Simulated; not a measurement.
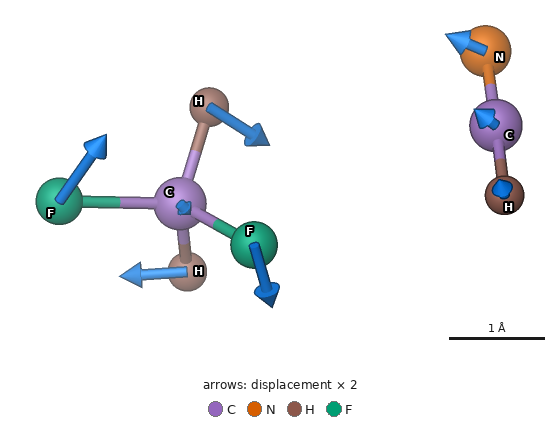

This is a relaxation of C$_{2}$H$_{3}$F$_{2}$N (coarse preliminary run). The starting structure is drawn; blue arrows show the displacements, magnified 2 times. The two geometries are superimposed by the best rigid fit.

A ball-and-stick model, seen from a free direction.

Computed with RKS PBE-D4/def2-SVP. Settings: force threshold 0.03 eV/Å; at most 250 steps.

What did the optimiser do to the structure, and how much energy did it gain?

The atom that moves furthest after the best rigid fit is an F atom (0.49 Å). By element the largest moves are F 0.49 Å, H 0.42 Å, N 0.24 Å, C 0.17 Å. Near-neighbour distances that change, for instance: C–N 1.139 → 1.167 Å, C–H 1.059 → 1.087 Å, C–F 1.350 → 1.371 Å, C–H 1.097 → 1.113 Å. Over 10 geometry steps the energy falls by 2.61 kcal/mol. The largest force component goes from 2.7 to 0.016 eV/Å. Cost: 4.2 s on 4 threads of Intel Xeon 6975P-C, on a shared host.

Limits of the set-up: the start holds two separate molecules, 2.8 Å apart at their closest, whose relative position is a soft coordinate.
